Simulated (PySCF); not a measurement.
**Run report: C₂H₇NSi, single-point calculation**

C₂H₇NSi, multiplicity 3, computed with SVWN5/cc-pVDZ, UKS (PySCF 2.14.0).

The geometry is that of the parent species in another charge or spin state. The geometry comes from this level: PBE0-D4/def2-TZVP.

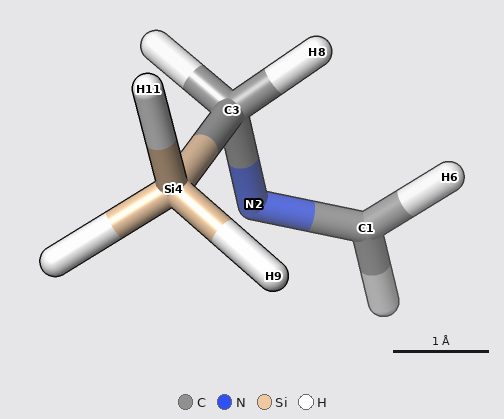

Figure 1. The structure (stick view, seen at a tilt; atoms are numbered from 1 in the order of the input). Bond lengths as drawn: C–H 1.09 to 1.10 Å, C–N 1.26 to 1.44 Å, C–Si 1.89 Å and H–Si 1.48 to 1.49 Å.

Input file (calc.py)
```python
from pyscf import gto, dft

mol = gto.Mole()
mol.atom = 'mol.xyz'
mol.max_memory = 1860
mol.spin = 2
mol.basis = 'cc-pvdz'
mol.verbose = 3
mol.build()

mf = dft.UKS(mol, xc='svwn')
mf.grids.level = 5
mf.conv_tol = 1e-10
mf.kernel()
if not mf.converged:
    mf = mf.newton().run(mf.mo_coeff, mf.mo_occ)

e_tot = mf.e_tot
print('Final energy', e_tot)
```

File mol.xyz
```
11
C2H7NSi
C     -0.639400     1.869300     0.363900
N     -0.998600     0.713100     0.018000
C     -0.299000    -0.417000     0.562600
Si     0.706300    -1.257400    -0.802700
H     -1.145900     2.733500    -0.063200
H      0.166900     2.059000     1.086600
H     -1.029900    -1.151400     0.917900
H      0.365200    -0.161700     1.404500
H      1.729600    -0.311300    -1.319900
H     -0.179800    -1.683000    -1.914500
H      1.389900    -2.450100    -0.232400
```

Launched with:
```bash
OMP_NUM_THREADS=1 python calc.py
```

The program's output
```
WARN: HOMO -0.107865389711546 >= LUMO -0.294711429955618

WARN: HOMO 0.00413227208614453 >= LUMO -0.17653021003777

WARN: HOMO -0.0666332615215115 >= LUMO -0.210240606248279

WARN: HOMO -0.0730155127876286 >= LUMO -0.228512281200613

WARN: HOMO -0.0646658159819031 >= LUMO -0.218775964881153

WARN: HOMO -0.0642384005646135 >= LUMO -0.221061288120688

WARN: HOMO -0.0642179466102886 >= LUMO -0.220608158625619

WARN: HOMO -0.0637920065280966 >= LUMO -0.220349948392848

WARN: HOMO -0.0638361403298546 >= LUMO -0.220390143323047

WARN: HOMO -0.0638348409751326 >= LUMO -0.220403741396859

WARN: HOMO -0.0638318037729846 >= LUMO -0.220402535975021

WARN: HOMO -0.0638307095064747 >= LUMO -0.220401657919384

WARN: HOMO -0.0638310417290184 >= LUMO -0.22040229338905

WARN: HOMO -0.0638304988148208 >= LUMO -0.220401792657761

converged SCF energy = -422.087934061515  <S^2> = 2.0027674  2S+1 = 3.0018444
Final energy -422.0879340615154
```

Summary

| quantity | value |
| --- | --- |
| outcome | converged |
| total energy | −422.087934 hartree |
| basis functions | 95 |
| ⟨S²⟩ | 2.003 |
| dipole moment | 1.05 D |
| hardware | 1 thread of Arm Neoverse V2, 112 GiB of memory available, shared host |
| wall time | 33 s |
| peak memory | 0.32 GiB |
